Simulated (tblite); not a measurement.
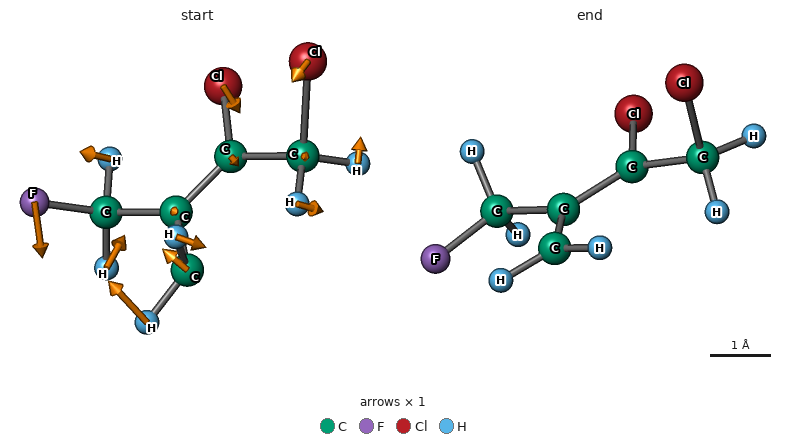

The structure of C5H6Cl2F (multiplicity 2) before (left) and after (right) a relaxation, at one scale. The orange arrows give the displacements, at their true length.

A ball-and-stick model, seen from a free direction.

All numbers below come from GFN2-xTB geometry optimisation, gas phase in tblite. 

### Summarise the run.

An H atom moves most after the best rigid fit: 1.07 Å. Largest moves by element: H 1.07 Å, F 1.01 Å, Cl 0.60 Å, C 0.59 Å. Some distances before and after: C–C 1.494 → 1.361 Å, C–C 1.329 → 1.404 Å, C–C 1.459 → 1.512 Å, C–H 1.116 → 1.073 Å. Among the angles between lasting bonds that change: C–C–H 106.7° → 122.3°, C–C–H 112.3° → 120.2°, H–C–H 110.8° → 117.4°. Groups turn about C–C by about 60°, C–C by about 40°. After 114 geometry steps the energy has fallen by 1.364 eV.

Run time: the GFN2-xTB geometry optimisation behind this (14 atoms in its input) took 0.72 s of wall time on one thread of Arm Neoverse V2, with a peak memory of 0.18 GiB. The host was shared with other jobs.
